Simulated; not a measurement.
# Simulated STM of Mo(100)-p(2x2)-Sb, bridge site, part 2 of 3

Aim: Tersoff-Hamann images and vacuum spectra of Mo(100)-p(2x2)-Sb, bridge site.

Plane-wave DFT, LDA, built-in PAW (the session's first sound run).

So far, work function, upper face (eV): step 2 (relaxation) 4.91.

## 3. Images and spectra

This step: plane-wave DFT, LDA, built-in PAW; Tersoff-Hamann images.

In the Tersoff-Hamann model the current follows the density of the states between the Fermi level and the bias, at the tip's place. That density is a faint tail, so the mesh is dense, empty bands are added and converged tightly, and narrow windows give the spectrum.

input.yaml reads:

```yaml
crystal:
  lattice:
    - [6.3, 0.0, 0.0]
    - [0.0, 6.3, 0.0]
    - [0.0, 0.0, 25.839226457]
  atoms:
    - { symbol: Mo, position: [0.0, 0.0, 0.328957216] }
    - { symbol: Mo, position: [0.0, 0.5, 0.328957216] }
    - { symbol: Mo, position: [0.5, 0.0, 0.328957216] }
    - { symbol: Mo, position: [0.5, 0.5, 0.328957216] }
    - { symbol: Mo, position: [0.25, 0.25, 0.3899110531] }
    - { symbol: Mo, position: [0.25, 0.75, 0.3899110531] }
    - { symbol: Mo, position: [0.75, 0.25, 0.3899110531] }
    - { symbol: Mo, position: [0.75, 0.75, 0.3899110531] }
    - { symbol: Mo, position: [-0.0014829123, 0.0, 0.4475372778] }
    - { symbol: Mo, position: [-0.0008123331, 0.5, 0.4483407609] }
    - { symbol: Mo, position: [0.5014829123, 0.0, 0.4475372778] }
    - { symbol: Mo, position: [0.5008123331, 0.5, 0.4483407609] }
    - { symbol: Mo, position: [0.25, 0.247514585, 0.5084413367] }
    - { symbol: Mo, position: [0.25, 0.752485415, 0.5084413367] }
    - { symbol: Mo, position: [0.75, 0.2546581284, 0.5095938643] }
    - { symbol: Mo, position: [0.75, 0.7453418716, 0.5095938643] }
    - { symbol: Mo, position: [-0.0193770427, 0.0, 0.5629772112] }
    - { symbol: Mo, position: [0.0371341345, 0.5, 0.5645886401] }
    - { symbol: Mo, position: [0.5193770427, 0.0, 0.5629772112] }
    - { symbol: Mo, position: [0.4628658655, 0.5, 0.5645886401] }
    - { symbol: Sb, position: [0.25, 0.0, 0.6412983782] }
kpoints:
  mp_grid: { grid: [10, 10, 1] }
hamiltonian:
  xc: lda
scf:
  occupations: { method: fermi_dirac, width: 0.05 }
  convergence: { dr2_threshold: 1.0e-09 }
  n_extra_bands: 39
efield:
  axis: 3
  dipole_correction: true
  ramp_position: 0.97
  ramp_width: 0.06
output:
  band_densities:
    - { e_range: [-0.1, 0] }
    - { e_range: [-0.5, 0] }
    - { e_range: [-1.0, 0] }
    - { e_range: [0, 0.1] }
    - { e_range: [0, 0.5] }
    - { e_range: [0, 1.0] }
    - { e_range: [-2.0, -1.8] }
    - { e_range: [-1.8, -1.6] }
    - { e_range: [-1.6, -1.4] }
    - { e_range: [-1.4, -1.2] }
    - { e_range: [-1.2, -1.0] }
    - { e_range: [-1.0, -0.8] }
    - { e_range: [-0.8, -0.6] }
    - { e_range: [-0.6, -0.4] }
    - { e_range: [-0.4, -0.2] }
    - { e_range: [-0.2, 0.0] }
    - { e_range: [0.0, 0.2] }
    - { e_range: [0.2, 0.4] }
    - { e_range: [0.4, 0.6] }
    - { e_range: [0.6, 0.8] }
    - { e_range: [0.8, 1.0] }
    - { e_range: [1.0, 1.2] }
    - { e_range: [1.2, 1.4] }
    - { e_range: [1.4, 1.6] }
    - { e_range: [1.6, 1.8] }
    - { e_range: [1.8, 2.0] }
  band_residual_tolerance: 0.0001
  dos: { projected: true, e_range: [-5, 4] }
  write_potential: true
  write_density: true
  volumetric_format: npy
```

Started as:

```bash
dft run input.yaml --threads 4 --pin off --max-ram 12288MiB --backend cpu --events-out ev --progress --plain --runs-dir out
```

Numbers of over 12 decimals in the logs are rounded to 6 here.

Log:

```text
[...]
Crystal: 21 atoms, lattice volume = 1025.559 Å³
Basis set: ecut = 420 eV, 20059 PW (Γ)
Bands: 187, of which v1, the nominal top of the filled ones, is band 148 counted from 1 (147 counted from 0)
Symmetry: 4 space group operations
[...]
k-points: 36 of 100
[...]
SCF iter   1: F=—  HF=-103175.040670 eV  |F-HF|=—  |Δ(HF+E_count)|=         —  Δρ=9.18e-3  dr2=4.35e0  ethr=1.77e-3  p=-0.012 e·Å  D=-2.15e-3 V/Å  ΔV_dip=0.06 eV  dr2_dipole=5.07e-2  V_vac-E_F(+/−)=4.34/4.29 eV  ⟨swp⟩=9.3  Hψ=32265  notcnv=0  defer=138
[...]
SCF iter  12: F=-103174.752230 eV  HF=-103174.752230 eV  |F-HF|=4.51e-10  |Δ(HF+E_count)|=  9.75e-10  Δρ=1.76e-7  dr2=7.04e-10  ethr=1.00e-12  p=-0.127 e·Å  D=-2.23e-2 V/Å  ΔV_dip=0.58 eV  dr2_dipole=6.72e-11  V_vac-E_F(+/−)=4.90/4.33 eV  ⟨swp⟩=18.5  Hψ=26560  notcnv=0
SCF 1 converged in 12 iterations: F = -103174.752230 eV  dr2 = 7.04e-10
[...]
NSCF: frozen V_eff on 36 k-points
efield: sawtooth ramp at fractional position 0.9700 (kept from the solve that this one continues, or follows in the run), width 0.0600; the density the first Hamiltonian is built on has a dipole p = -0.127 e·Å; the dipole correction subtracts the counter field D = -2.23e-2 V/Å, which shifts the + side's vacuum level by +0.58 eV against the − side's; the planar-averaged density in the ramp window peaks in size at 2.0e-6 e/Å³
[...]
SCF converged after 12 iterations
Free energy (F): -103174.752230 eV
[...]
Internal energy: -103174.559575 eV  (E = F + TS)
E sigma→0 (E₀):  -103174.655902 eV
Entropy (-TS):   -0.192655 eV (-9.174 meV/atom)
Fermi energy:    3.566686 eV
Dipole field:    D = -0.022325 V/Å  (p = -0.126531 e·Å, saw-weighted, corrected)
Work function:   Φ+ = 4.9045 eV   Φ− = 4.3277 eV
[...]
--- Band table (eV; the first three rows and the last of 36) ---
  k-point 0: bands = [... 144 lower, 3.3950, 3.4796, 3.4994, 3.6497, 3.7804, 3.8752, 3.9136, 4.2412, ... 35 higher]
  k-point 1: bands = [... 144 lower, 3.4478, 3.5069, 3.6156, 3.7104, 3.7334, 3.7764, 3.9671, 4.1193, ... 35 higher]
  k-point 2: bands = [... 144 lower, 3.5056, 3.5815, 3.5934, 3.6766, 3.7936, 3.8180, 3.8618, 4.1447, ... 35 higher]
  k-point 35: bands = [... 144 lower, 3.1388, 3.2576, 3.2607, 3.2613, 3.2632, 3.4984, 3.4999, 3.5165, ... 35 higher]
--- Band densities, each state counted as filled ---
  window                                       electrons  max residual (eV)  cut levels
  e_range: [-0.1, 0]                            2.540000             3.7e-6           0
  e_range: [-0.5, 0]                           10.520000             3.7e-6           0
  e_range: [-1, 0]                             22.560000             3.7e-6           0
  e_range: [0, 0.1]                             2.460000             1.3e-5           0
  e_range: [0, 0.5]                            10.260000             3.1e-5           0
  e_range: [0, 1]                              22.440000             3.4e-5           0
  e_range: [-2, -1.8]                           5.500000             2.1e-6           0
  e_range: [-1.8, -1.6]                         4.720000             1.6e-6           0
  e_range: [-1.6, -1.4]                         4.840000             2.1e-6           0
  e_range: [-1.4, -1.2]                         4.700000             1.9e-6           0
  e_range: [-1.2, -1]                           4.800000             2.0e-6           0
  e_range: [-1, -0.8]                           4.920000             2.1e-6           0
  e_range: [-0.8, -0.6]                         4.560000             2.1e-6           0
  e_range: [-0.6, -0.4]                         5.220000             2.1e-6           0
  e_range: [-0.4, -0.2]                         3.080000             2.1e-6           0
  e_range: [-0.2, 0]                            4.780000             3.7e-6           0
  e_range: [0, 0.2]                             4.140000             2.4e-5           0
  e_range: [0.2, 0.4]                           4.500000             3.1e-5           0
  e_range: [0.4, 0.6]                           4.460000             3.3e-5           0
  e_range: [0.6, 0.8]                           4.160000             3.1e-5           0
  e_range: [0.8, 1]                             5.180000             3.4e-5           0
  e_range: [1, 1.2]                             5.480000             4.2e-5           0
  e_range: [1.2, 1.4]                           7.440000             4.3e-5           0
  e_range: [1.4, 1.6]                           7.060000             3.6e-5           0
  e_range: [1.6, 1.8]                           5.960000             1.8e-5           0
  e_range: [1.8, 2]                             6.200000             3.1e-6           0
```

The job ended after 17 min (4 threads of Arm Neoverse V1, shared host; peak memory 8.4 GiB; 66 min of CPU time).

The column dr2 measures how far the density is from self-consistency, as an energy; F and HF (Harris–Foulkes) agree once it is small.

This step gave:

* energy at zero smearing: -103174.6559 eV
* work function, upper face: 4.905 eV
* work function, lower face: 4.328 eV
* dipole along the normal: -0.1265 e·Å
* decay constant at -0.1 V: 1.244 Å⁻¹
* decay constant at -0.5 V: 1.264 Å⁻¹
* decay constant at -1 V: 1.301 Å⁻¹
* decay constant at +0.1 V: 1.217 Å⁻¹
* decay constant at +0.5 V: 1.218 Å⁻¹
* decay constant at +1 V: 1.148 Å⁻¹
* step between the vacuum levels: 0.5769 eV

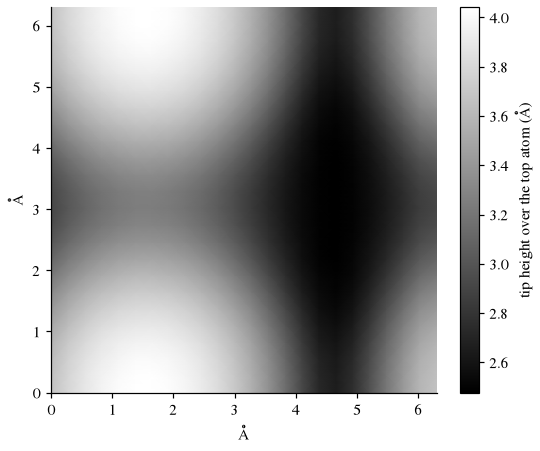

Tip height over the top atom over a1 and a2. Constant current at the density 2.232e-06 e/Å^3, sample bias +0.1 V. The cell is repeated, with its origin at the lower left corner.

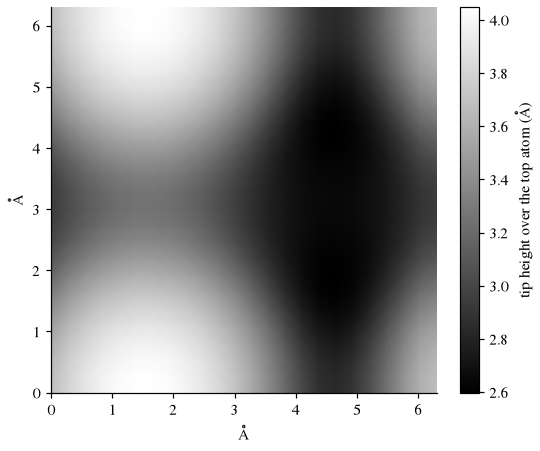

Tip height over the top atom over a1 and a2. Constant current at the density 8.081e-06 e/Å^3, sample bias +0.5 V. The cell is repeated, with its origin at the lower left corner.

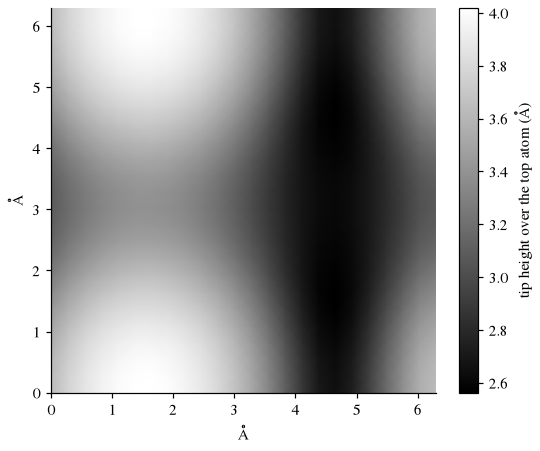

Tip height over the top atom over a1 and a2. Constant current at the density 2.851e-05 e/Å^3, sample bias +1 V. The cell is repeated, with its origin at the lower left corner.

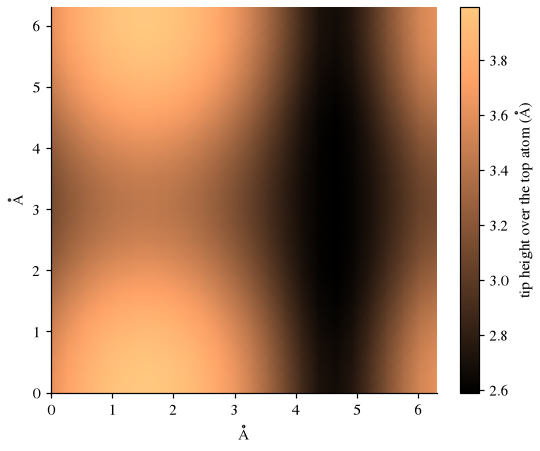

Tip height over the top atom over a1 and a2. Constant current at the density 1.509e-06 e/Å^3, sample bias -0.1 V. The cell is repeated, with its origin at the lower left corner.

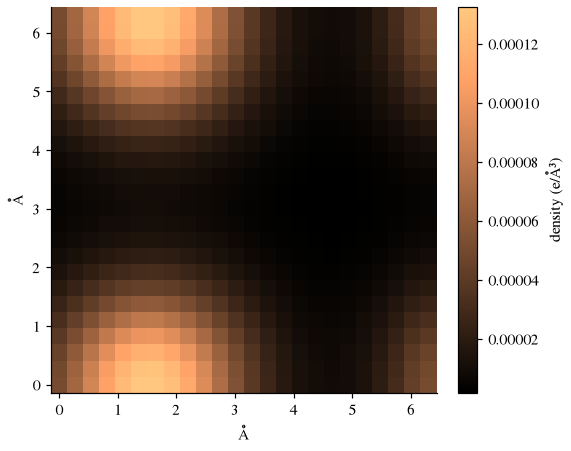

Density over a1 and a2. Constant height 3.5 Å over the top atom, sample bias -1 V. The cell is repeated, with its origin at the lower left corner.

Local density of states 4 A over the top atom against energy, zero at the Fermi level; values in e/(Å³ eV):

```
energy (eV)  mean over the cell  over Sb (atom 21)
      -1.90              2.2e-6             7.8e-6
      -1.70              3.3e-6             1.3e-5
      -1.50              6.5e-6             2.7e-5
      -1.30              4.3e-6             1.6e-5
      -1.10              7.5e-6             2.7e-5
      -0.90              8.5e-6             3.9e-5
      -0.70              1.0e-5             4.8e-5
      -0.50              1.0e-5             3.8e-5
      -0.30              5.7e-6             2.1e-5
      -0.10              4.2e-6             1.5e-5
      -0.05              4.3e-6             1.5e-5
       0.05              6.6e-6             2.5e-5
       0.10              4.6e-6             1.7e-5
       0.30              5.5e-6             2.2e-5
       0.50              8.7e-6             3.3e-5
       0.70              1.2e-5             3.4e-5
       0.90              1.5e-5             4.6e-5
       1.10              1.2e-5             4.3e-5
       1.30              2.7e-5             1.1e-4
       1.50              1.9e-5             6.8e-5
       1.70              1.2e-5             2.2e-5
       1.90              1.5e-5             4.0e-5
```

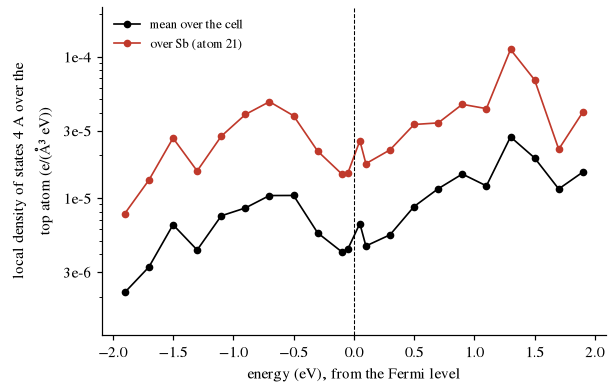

Local density of states 4 A over the top atom against energy.

States from -0.1 to 0 eV. The planar mean of the window's density by height over the top atom:

| height over the top atom (Å) | planar mean of the window's density (e/Å³) |
| --- | --- |
| 1.50 | 1.7e-4 |
| 1.75 | 9.8e-5 |
| 2.00 | 5.6e-5 |
| 2.25 | 3.2e-5 |
| 2.50 | 1.7e-5 |
| 2.75 | 9.6e-6 |
| 3.00 | 5.2e-6 |
| 3.25 | 2.8e-6 |
| 3.50 | 1.5e-6 |
| 3.75 | 8.1e-7 |
| 4.00 | 4.3e-7 |
| 4.25 | 2.3e-7 |
| 4.50 | 1.3e-7 |
| 4.75 | 6.7e-8 |
| 5.00 | 3.6e-8 |
| 5.25 | 1.9e-8 |
| 5.50 | 1.0e-8 |
| 5.75 | 5.6e-9 |
| 6.00 | 3.0e-9 |
| 6.25 | 1.7e-9 |
| 6.50 | 9.0e-10 |
| 6.75 | 5.0e-10 |
| 7.00 | 2.8e-10 |
| 7.25 | 1.7e-10 |

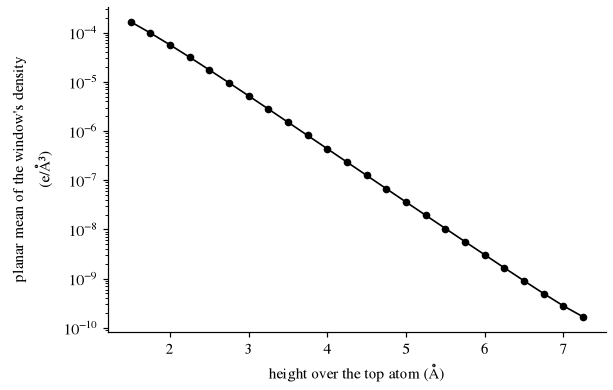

Planar mean of the window's density against height over the top atom.

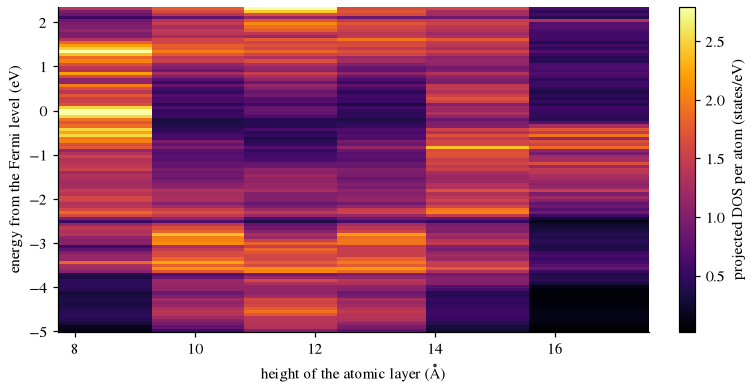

Projected DOS per atom over height of the atomic layer and energy from the Fermi level. Layers: Mo4 Mo4 Mo4 Mo4 Mo4 Sb from below.

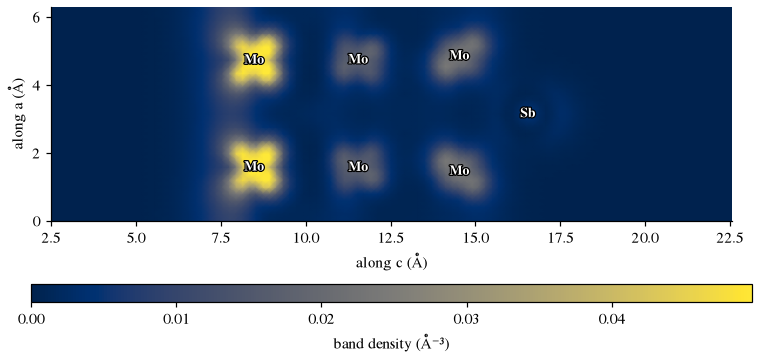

Band density in the ca plane at fractional y = 0.000, with atoms of Mo and Sb within 0.2 Å of it. The map starts off the cell's origin, so that atoms lie inside it. The far vacuum is left out of the map.

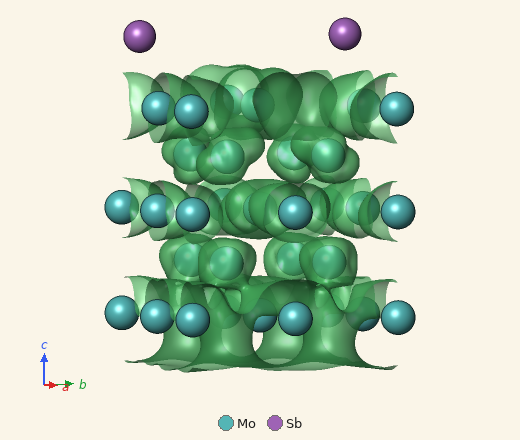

Surface of band density = 0.0052 Å⁻³, which holds about 70 % of the integral of its size.

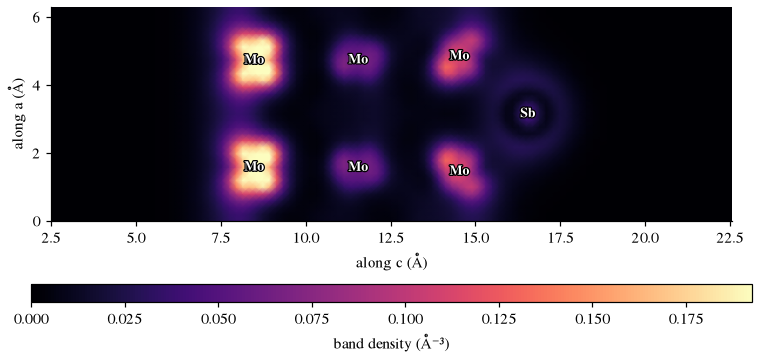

Band density in the ca plane at fractional y = 0.000, with atoms of Mo and Sb within 0.2 Å of it. The map starts off the cell's origin, so that atoms lie inside it. The far vacuum is left out of the map.

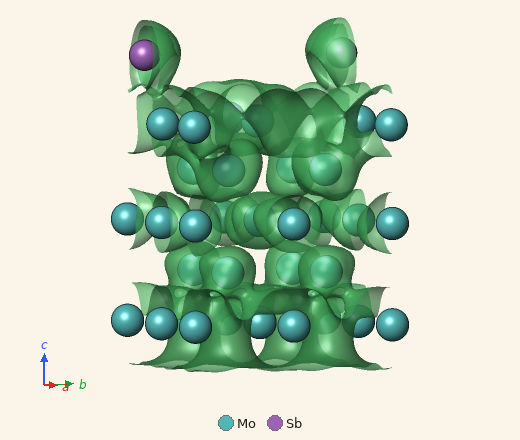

Surface of band density = 0.02 Å⁻³, which holds about 70 % of the integral of its size.

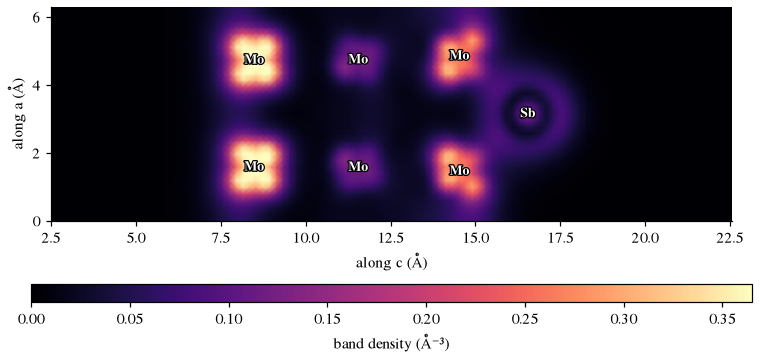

Band density in the ca plane at fractional y = 0.000, with atoms of Mo and Sb within 0.2 Å of it. The map starts off the cell's origin, so that atoms lie inside it. The far vacuum is left out of the map.

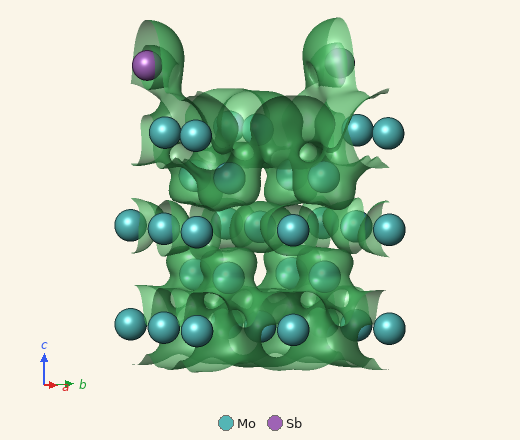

Surface of band density = 0.044 Å⁻³, which holds about 70 % of the integral of its size.

By hand: a state at energy E under a flat barrier decays with κ = 0.512 √(barrier in eV) Å⁻¹. For the window at +0.1 V the mean barrier is 4.90 − (+0.05) = 4.85 eV, so κ = 1.13 Å⁻¹ for states at the zone centre; the fit gives 1.22 Å⁻¹. It is larger, as for states with momentum along the surface, which decay faster.

Over the biases and setpoints the corrugation runs from 1.4 to 1.9 Å.

(Part 2 of 3 ends here.)

[Logs are printed without paths, hosts, clocks, repeated set-up lines and the standing remarks that a program may print on its own settings, such as how far it seeks lower states.]

[Hosts, paths, dates, database ids (printed as entryN), source tags and the programs' standing remarks are cut or masked in the printed files.]
